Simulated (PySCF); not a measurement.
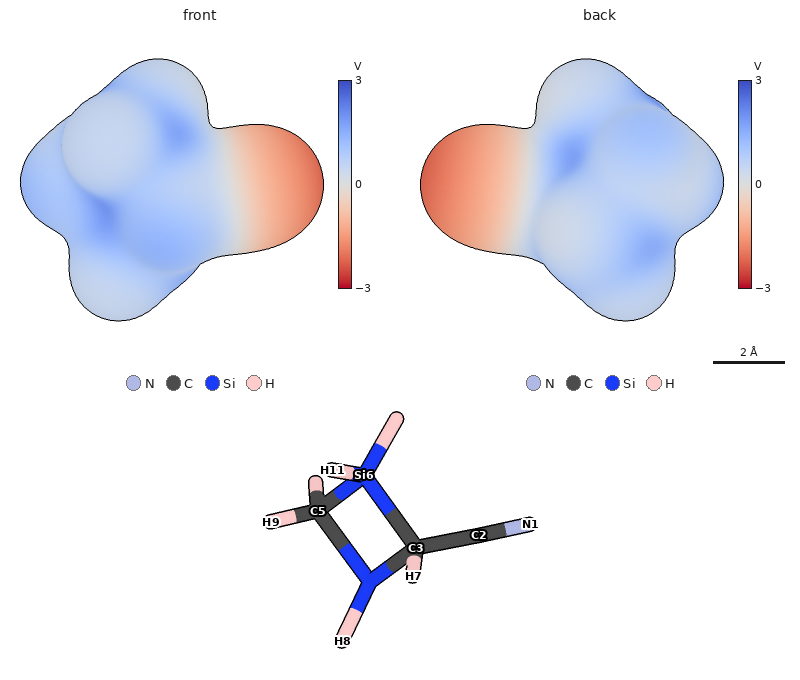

The picture shows: C3H6NSi2 (doublet). The electrostatic potential painted on the density surface at 0.002 e/bohr³, seen from the front and from behind; the colour scale runs from red (negative) to blue (positive). The bare structure is drawn below in the same view.

Geometry: GFN2-xTB.

Method: UKS B3LYP, pcH-1 on C H N Si, non-relativistic, mean-field spin-orbit, GIAO in PySCF.

| atom | x (Å) | y (Å) | z (Å) |
| --- | --- | --- | --- |
| N | 0.9018 | -2.9270 | -1.2038 |
| C | 0.5999 | -2.0816 | -0.4878 |
| C | 0.2199 | -1.0149 | 0.3540 |
| Si | -1.5838 | -0.2970 | 0.1072 |
| C | -0.7604 | 1.4035 | -0.2834 |
| Si | 1.0130 | 0.6968 | -0.0996 |
| H | 0.3982 | -1.3164 | 1.3880 |
| H | -2.3775 | -0.3715 | 1.3433 |
| H | -1.0148 | 2.1791 | 0.4365 |
| H | -0.9792 | 1.8150 | -1.2655 |
| H | 1.7880 | 1.2466 | 1.0136 |
| H | 1.7962 | 0.6668 | -1.3286 |

> Where is the surface potential most negative and most positive?

The most negative region (about −2.2 V) lies over N1, the most positive (about +1.8 V) over Si4 and Si6. N1 is a likely acceptor of a hydrogen bond.

The PySCF run behind this (12 atoms in its input) needed 1.7 min on one thread of Intel Xeon at 2.5 GHz, with a peak memory of 0.88 GiB. The host was shared with other jobs.
